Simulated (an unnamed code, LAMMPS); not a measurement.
# Glassy 40SiO2-28Al2O3-16Li2O-16SrO (mol %) (85 atoms): geometry optimisation, part 2 of 3

Wanted: the relaxed structure of glassy 40SiO2-28Al2O3-16Li2O-16SrO (mol %) (85 atoms) and its electronic structure.

unnamed code; Kohn-Sham DFT, PBE, PAW (set soft_2), plane waves.

The cell: 10 Si, 14 Al, 8 Li, 4 Sr and 49 O. The quench rate of 6 K/ps far exceeds what a furnace or splat quench reaches. The starting topology of bonds comes from the classical model. Only the Γ point is sampled, in a cell whose shortest periodic width is 11 Å.

So far. Step 3 (Single point at the start): Neighbours are counted within 2.27 Å (O-Al), 2.08 Å (O-Si), 2.48 Å (O-Li), 3.27 Å (O-Sr).

### Step 4. Relaxation

With the cell held, the atoms are moved downhill towards a nearby minimum.

The input, input.yaml:

```yaml
crystal:
  lattice:
    - [10.5141, 0.0, 0.0]
    - [0.0, 10.5141, 0.0]
    - [0.0, 0.0, 10.5141]
  atoms:
    [... the 85 atom lines of step 3 ...]
kpoints:
  mp_grid: { grid: [1, 1, 1] }
hamiltonian:
  xc: pbe
scf:
  occupations: { method: fixed }
output:
  forces: true
relax:
  f_tol: 0.03
  max_steps: 200
```

The run is started by

```console
$ dft run input.yaml --threads 4 --pin off --max-ram 8192MiB --backend cpu --events-out ev --progress --plain --runs-dir out
```

Numbers of over 12 decimals in the logs are rounded to 6 here.

The program printed:

```text
[...]
Crystal: 85 atoms, lattice volume = 1162.295 Å³
Basis set: ecut = 420 eV, 22743 PW (Γ), exchange–correlation on 144×144×144 points (8 copies of the dense FFT grid, shifted against one another)
Bands: 305, of which v1, the nominal top of the filled ones, is band 220 counted from 1 (219 counted from 0)
Symmetry: 1 space group operations
[...]
k-points: 1
[...]
SCF iter   1: F=—  HF=-57612.115582 eV  |F-HF|=—  |Δ(HF+E_count)|=         —  Δρ=1.87e-3  dr2=5.26e-2  ethr=1.77e-3  ⟨swp⟩=7.0  Hψ=1062  notcnv=0  defer=83
[...]
SCF iter   3: F=—  HF=-57612.131611 eV  |F-HF|=—  |Δ(HF+E_count)|=   3.22e-3  Δρ=4.52e-4  dr2=3.99e-3  ethr=2.98e-6  ⟨swp⟩=3.0  Hψ=389  notcnv=0  defer=64
automatic band count: iteration 3 solves 286 bands in place of 305: the levels show a gap, and the empty bands left out lie too high to hold charge; the band table lists the bands solved (type scf.n_extra_bands for more)
SCF iter   4: F=—  HF=-57612.131845 eV  |F-HF|=—  |Δ(HF+E_count)|=   2.34e-4  Δρ=1.71e-4  dr2=3.58e-4  ethr=9.07e-7  ⟨swp⟩=4.0  Hψ=393  notcnv=0  defer=64
[...]
SCF iter   6: F=-57612.131848 eV  HF=-57612.131845 eV  |F-HF|=2.64e-6  |Δ(HF+E_count)|=   3.84e-6  Δρ=2.26e-5  dr2=8.13e-6  ethr=5.11e-9  ⟨swp⟩=3.0  Hψ=950  notcnv=0
SCF 1 converged in 6 iterations: F = -57612.131848 eV  dr2 = 8.13e-6
[...]
relax step   1: F+E_penalty+E_count = -57612.13184778 eV  Δ(F+E_penalty+E_count) = +0.000e0 eV  max|allowed force component| = 2.816e0 eV/Å  Δτ_max = 0.0000 Å  (6 SCF iters, dr2 threshold 2.25e-5 eV, accepted)
[... from here on, the SCF cycles and remarks between the steps are left out ...]
relax step   2: F+E_penalty+E_count = -57614.05639260 eV  Δ(F+E_penalty+E_count) = -1.925e0 eV  max|allowed force component| = 1.248e0 eV/Å  Δτ_max = 0.1994 Å  (6 SCF iters, dr2 threshold 1.00e-4 eV, accepted)
relax step   3: F+E_penalty+E_count = -57614.95458715 eV  Δ(F+E_penalty+E_count) = -8.982e-1 eV  max|allowed force component| = 6.973e-1 eV/Å  Δτ_max = 0.1814 Å  (6 SCF iters, dr2 threshold 9.73e-5 eV, accepted)
relax step   4: F+E_penalty+E_count = -57615.18384893 eV  Δ(F+E_penalty+E_count) = -2.293e-1 eV  max|allowed force component| = 4.083e-1 eV/Å  Δτ_max = 0.2000 Å  (6 SCF iters, dr2 threshold 9.55e-5 eV, accepted)
relax step   5: F+E_penalty+E_count = -57615.26424292 eV  Δ(F+E_penalty+E_count) = -8.039e-2 eV  max|allowed force component| = 1.952e-1 eV/Å  Δτ_max = 0.0929 Å  (6 SCF iters, dr2 threshold 5.21e-5 eV, accepted)
relax step   6: F+E_penalty+E_count = -57615.33242862 eV  Δ(F+E_penalty+E_count) = -6.819e-2 eV  max|allowed force component| = 3.124e-1 eV/Å  Δτ_max = 0.2000 Å  (7 SCF iters, dr2 threshold 8.72e-6 eV, accepted)
relax step   7: F+E_penalty+E_count = -57615.39901682 eV  Δ(F+E_penalty+E_count) = -6.659e-2 eV  max|allowed force component| = 2.127e-1 eV/Å  Δτ_max = 0.0576 Å  (5 SCF iters, dr2 threshold 2.23e-5 eV, accepted)
relax step   8: F+E_penalty+E_count = -57615.46007519 eV  Δ(F+E_penalty+E_count) = -6.106e-2 eV  max|allowed force component| = 5.866e-1 eV/Å  Δτ_max = 0.2000 Å  (7 SCF iters, dr2 threshold 2.10e-5 eV, accepted)
relax step   9: F+E_penalty+E_count = -57615.53019813 eV  Δ(F+E_penalty+E_count) = -7.012e-2 eV  max|allowed force component| = 1.874e-1 eV/Å  Δτ_max = 0.1123 Å  (5 SCF iters, dr2 threshold 1.00e-4 eV, accepted)
relax step  10: F+E_penalty+E_count = -57615.56522378 eV  Δ(F+E_penalty+E_count) = -3.503e-2 eV  max|allowed force component| = 2.009e-1 eV/Å  Δτ_max = 0.2000 Å  (7 SCF iters, dr2 threshold 3.59e-6 eV, accepted)
relax step  11: F+E_penalty+E_count = -57615.59225911 eV  Δ(F+E_penalty+E_count) = -2.704e-2 eV  max|allowed force component| = 1.009e-1 eV/Å  Δτ_max = 0.0700 Å  (6 SCF iters, dr2 threshold 4.12e-6 eV, accepted)
relax step  12: F+E_penalty+E_count = -57615.62897357 eV  Δ(F+E_penalty+E_count) = -3.671e-2 eV  max|allowed force component| = 1.405e-1 eV/Å  Δτ_max = 0.2000 Å  (7 SCF iters, dr2 threshold 2.57e-6 eV, accepted)
relax step  13: F+E_penalty+E_count = -57615.64308186 eV  Δ(F+E_penalty+E_count) = -1.411e-2 eV  max|allowed force component| = 1.896e-1 eV/Å  Δτ_max = 0.1957 Å  (7 SCF iters, dr2 threshold 4.98e-6 eV, accepted)
relax step  14: F+E_penalty+E_count = -57615.65742373 eV  Δ(F+E_penalty+E_count) = -1.434e-2 eV  max|allowed force component| = 1.579e-1 eV/Å  Δτ_max = 0.0587 Å  (5 SCF iters, dr2 threshold 3.59e-5 eV, accepted)
relax step  15: F+E_penalty+E_count = -57615.67849886 eV  Δ(F+E_penalty+E_count) = -2.108e-2 eV  max|allowed force component| = 2.143e-1 eV/Å  Δτ_max = 0.2000 Å  (7 SCF iters, dr2 threshold 1.73e-5 eV, accepted)
relax step  16: F+E_penalty+E_count = -57615.69484431 eV  Δ(F+E_penalty+E_count) = -1.635e-2 eV  max|allowed force component| = 1.299e-1 eV/Å  Δτ_max = 0.0532 Å  (5 SCF iters, dr2 threshold 3.19e-5 eV, accepted)
relax step  17: F+E_penalty+E_count = -57615.69997923 eV  Δ(F+E_penalty+E_count) = -5.135e-3 eV  max|allowed force component| = 6.742e-2 eV/Å  Δτ_max = 0.0199 Å  (6 SCF iters, dr2 threshold 6.20e-6 eV, accepted)
relax step  18: F+E_penalty+E_count = -57615.70226426 eV  Δ(F+E_penalty+E_count) = -2.285e-3 eV  max|allowed force component| = 3.574e-2 eV/Å  Δτ_max = 0.0220 Å  (6 SCF iters, dr2 threshold 1.22e-6 eV, accepted)
relax step  19: F+E_penalty+E_count = -57615.70295421 eV  Δ(F+E_penalty+E_count) = -6.899e-4 eV  max|allowed force component| = 9.881e-2 eV/Å  Δτ_max = 0.0725 Å  (8 SCF iters, accepted)
relax step  20: F+E_penalty+E_count = -57615.70539824 eV  Δ(F+E_penalty+E_count) = -2.444e-3 eV  max|allowed force component| = 4.599e-2 eV/Å  Δτ_max = 0.0288 Å  (6 SCF iters, dr2 threshold 2.74e-6 eV, accepted)
relax step  21: F+E_penalty+E_count = -57615.70645100 eV  Δ(F+E_penalty+E_count) = -1.053e-3 eV  max|allowed force component| = 7.039e-2 eV/Å  Δτ_max = 0.0762 Å  (9 SCF iters, accepted)
relax step  22: F+E_penalty+E_count = -57615.70767309 eV  Δ(F+E_penalty+E_count) = -1.222e-3 eV  max|allowed force component| = 2.574e-2 eV/Å  Δτ_max = 0.0223 Å  (6 SCF iters, dr2 threshold 1.07e-6 eV, accepted)
relax step  23: F+E_penalty+E_count = -57615.70767314 eV  Δ(F+E_penalty+E_count) = -5.074e-8 eV  max|allowed force component| = 2.578e-2 eV/Å  Δτ_max = 0.0000 Å  (3 SCF iters, accepted)
SCF converged after 3 iterations
Free energy (F): -57615.707673 eV
[...]
Internal energy: -57615.707673 eV  (E = F + TS)
E sigma→0 (E₀):  -57615.707673 eV
Fermi energy:    3.253683 eV
[...]
--- Forces (eV/Å), atoms counted from 1 ---
  atom   1  Si     0.00139229     0.00552966    -0.00232262
  atom   2  Si     0.00524485     0.01082571     0.00593406
  atom   3  Si    -0.00791207     0.00578556     0.00478696
  atom   4  Si     0.00313889    -0.00743015    -0.00248936
  atom   5  Si     0.02328766     0.00835948     0.02437782
  atom   6  Si    -0.00145744     0.00900117    -0.00434879
  atom   7  Si     0.00160000    -0.00865212     0.00790148
  atom   8  Si     0.00966771     0.01731091     0.00575393
  atom   9  Si     0.00656116    -0.00412396     0.01230403
  atom  10  Si    -0.00280925    -0.00752552     0.01065419
  atom  11  Al    -0.00496949    -0.00628498     0.00948580
  atom  12  Al    -0.00200850     0.00289124     0.00377677
  atom  13  Al    -0.00363050    -0.00381748    -0.00048314
  atom  14  Al     0.00014909    -0.00201221     0.00202897
[...]
atom  84  O      0.00085864     0.00721997    -0.00617989
  atom  85  O      0.00297088     0.00310004     0.00039461
  max |Σ_I F_I| component: 2.21e-5 eV/Å
--- Relaxed structure (23 steps of the walk, 23 accepted, 0 SCFs on fresh bases) ---
  F+E_penalty+E_count = -57615.70767314 eV   max|allowed force component| = 2.578e-2 eV/Å
  atoms:
    - { symbol: Si, position: [0.017826, 0.156136, 0.017512] }
    - { symbol: Si, position: [0.446456, 0.608622, 0.258783] }
    - { symbol: Si, position: [0.368550, 0.037889, 0.689323] }
    - { symbol: Si, position: [0.522251, 0.442971, 0.498727] }
[...]
- { symbol: O, position: [0.903048, 0.426705, 0.284054] }
```

It took 2.6 min on 4 threads of Arm Neoverse V1, shared host; peak memory 1.2 GiB; 9.9 min of CPU time.

Relaxation path (22 of 23):

```tsv
step	energy less that of the first step (eV)	largest force component (eV/Å)
1	0.0000	2.8163
2	-1.9245	1.2478
3	-2.8227	0.6973
4	-3.0520	0.4083
5	-3.1324	0.1952
6	-3.2006	0.3124
7	-3.2672	0.2127
8	-3.3282	0.5866
9	-3.3984	0.1874
10	-3.4334	0.2009
11	-3.4604	0.1009
13	-3.5112	0.1896
14	-3.5256	0.1579
15	-3.5467	0.2143
16	-3.5630	0.1299
17	-3.5681	0.0674
18	-3.5704	0.0357
19	-3.5711	0.0988
20	-3.5736	0.0460
21	-3.5746	0.0704
22	-3.5758	0.0257
23	-3.5758	0.0258
```

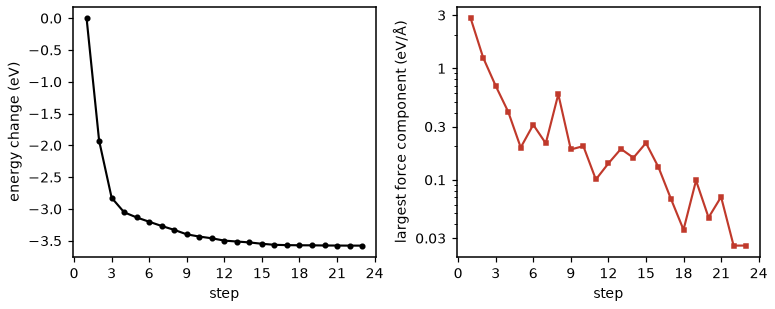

Energy and largest force along the relaxation.

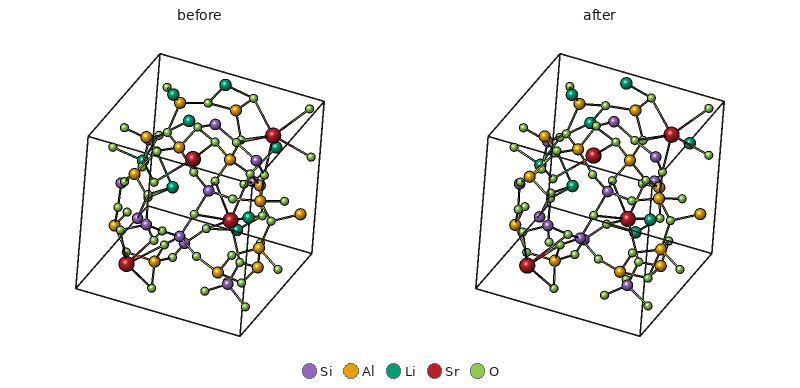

The structure before and after the relaxation, drawn at the same scale. Bonds to atoms that aren't drawn are left out.

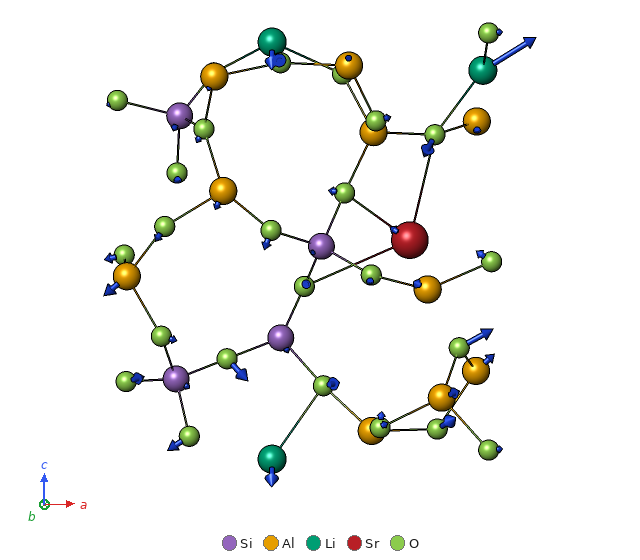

Displacements in the relaxation, exaggerated; the longest in the cell stands for 0.95 Å. Drawn is a stretch of 9 Å of the 11 Å that the cell measures along a and a slice 4 Å thick, seen along the normal of the ac plane.

The atoms that moved most (Å):

```tsv
atom	dx	dy	dz	length
Li30	0.800	-0.080	0.501	0.947
O85	0.492	-0.042	0.273	0.564
O54	0.233	-0.375	0.194	0.483
O63	0.275	-0.255	-0.294	0.477
Li29	-0.028	-0.316	-0.324	0.454
O80	-0.133	0.274	-0.333	0.451
O66	-0.001	0.378	0.021	0.378
Al11	-0.272	0.066	-0.239	0.368
```

The relaxation changed the energy by -42.1 meV/atom, and atoms moved by 0.24 Å r.m.s., 0.95 Å at most.

### Step 5. Distances and neighbours after relaxation

Bonds before and after, by the cutoffs listed below:

```tsv
pair	bonds before	bonds after	mean before (Å)	mean after (Å)	spread before (Å)	spread after (Å)
O-Al	56	58	1.757	1.807	0.050	0.077
O-Si	40	40	1.615	1.647	0.032	0.028
O-Li	27	26	2.077	2.029	0.113	0.098
```

Density 2.64 g/cm³, 13.67 Å³ an atom.

g(r), total and by pair (bins of 0.2 Å):

```tsv
r (Å)	total	O-O	O-Al	O-Si	O-Li	O-Sr	Al-Al
1.50	0.05	0.00	0.00	0.38	0.00	0.00	0.00
1.70	3.25	0.00	7.40	13.54	0.00	0.00	0.00
1.90	1.14	0.00	4.34	0.00	2.85	0.00	0.00
2.10	0.54	0.00	0.31	0.00	4.39	0.00	0.00
2.30	0.05	0.00	0.00	0.00	0.23	0.42	0.00
2.50	0.46	0.59	0.11	0.00	0.56	3.37	0.00
2.70	1.67	3.94	0.00	0.00	0.64	2.60	1.84
2.90	1.18	2.04	0.16	0.00	1.01	0.84	1.60
3.10	1.06	1.28	0.28	0.29	0.49	0.72	4.37
3.30	0.98	0.75	0.55	0.34	0.76	1.29	2.60
3.50	0.71	0.57	0.71	0.84	0.67	0.39	1.15
3.70	0.83	0.59	1.81	1.02	0.44	0.33	0.35
3.90	1.11	0.81	1.25	1.49	1.55	1.26	0.00
4.10	1.13	0.73	1.52	1.63	1.74	0.55	0.00
4.30	1.17	0.65	1.52	2.14	1.59	1.02	0.50
4.50	1.00	0.63	1.58	1.54	0.87	1.62	0.46
4.70	0.87	0.87	0.86	0.98	1.23	0.74	1.08
4.90	1.00	1.41	0.56	0.64	0.53	1.79	0.98
5.10	0.99	1.36	0.80	0.54	0.68	0.91	0.54
```

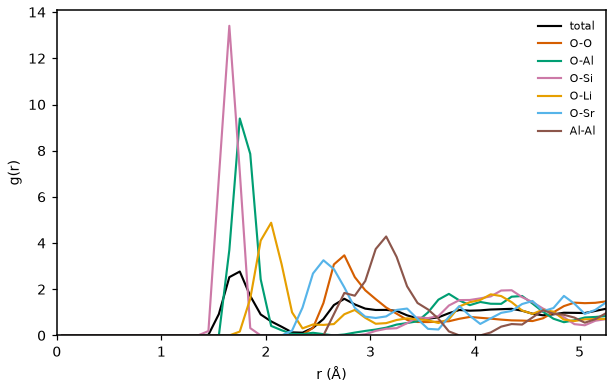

Pair distribution functions, lightly smoothed.

Bonds by pair of elements; cutoffs follow the first minimum of g(r), held within bounds set by covalent radii, and pairs that aren't listed don't count as bonded:

```tsv
pair A-B	cutoff (Å)	bonds	mean length (Å)	spread (Å)	shortest (Å)	B about A	A about B
O-Al	2.33	58	1.81	0.077	1.71	1.18	4.14
O-Si	2.08	40	1.65	0.028	1.59	0.816	4
O-Li	2.38	26	2.03	0.098	1.88	0.531	3.25
O-Sr	3.05	21	2.63	0.157	2.37	0.429	5.25
```

The cutoff for O-Sr falls short of the minimum of g(r), so counts run low and odd coordinations can be artefacts.

How many atoms have how many bonded neighbours:

```tsv
element	mean	2	3	4	5	6
Al	4.14	0	0	12	2	0
Li	3.25	0	6	2	0	0
O	2.96	13	26	9	1	0
Si	4	0	0	10	0	0
Sr	5.25	0	0	1	1	2
```

Bond angles (no mean is given where the spread exceeds 20°):

```tsv
angle	count	mean (°)	spread (°)
O-Al-O	92	108	14.1
O-Si-O	60	109	3.9
O-Sr-O	46	-	-
O-Li-O	30	109	18.8
Al-O-Al	27	118	17.1
```

Oxygen atoms by the number of network formers (Si, P, Ge, B, Al, As, Ga) bound to them:

```tsv
network formers bound to O	O atoms	per cent
0	0	0
1	8	16.3
2	33	67.3
3	8	16.3
```

Network units: each former by its oxygen neighbours and how many of them bridge to another former:

```tsv
former	O neighbours	bridging O	atoms
Si	4	3	5
Si	4	4	5
Al	4	3	3
Al	4	4	9
Al	5	5	2
```

Bond length by coordination (bonds to H left out):

```tsv
element	coordination	atoms	mean bond length (Å)
Al	4	12	1.79
Al	5	2	1.91
Li	3	6	2.00
Li	4	2	2.09
O	2	13	1.69
O	3	26	1.93
O	4	9	2.04
O	5	1	2.24
Sr	4	1	2.56
Sr	5	1	2.61
Sr	6	2	2.67
```

Rings of the network by King's shortest-path rule, up to 12 atoms, one path for each pair of neighbours; H, halogens, alkali and alkaline-earth atoms are left out, and the last column divides by all other atoms, bonded or not:

```tsv
ring size (atoms)	rings	per network atom
4	3	0.041
6	7	0.096
8	9	0.123
10	15	0.205
12	12	0.164
```

First main peaks of g(r), for some of the pairs, lie near 2.7 Å (O-O), 1.8 Å (O-Al), 1.6 Å (O-Si), 2.0 Å (O-Li) and 2.6 Å (O-Sr). The O-Al-O angle averages 108° with a spread of 14°. 67 % of the oxygens bridge two formers (Si and Al) and 16 % are non-bridging; 16 % join three. The commonest Al unit has 4 oxygens, 4 of them shared with other formers (9 of 14 atoms). Rings of 10 atoms are the most common (33 % of those counted); sizes run from 4 to 12, where the search stops.

(Continued in part 3 of 3.)

[Logs are printed without paths, hosts, clocks, repeated set-up lines and the standing remarks that a program may print on its own settings, such as how far it seeks lower states.]

[Hosts, paths, dates, database ids (printed as entryN), source tags and the programs' standing remarks are cut or masked in the printed files.]
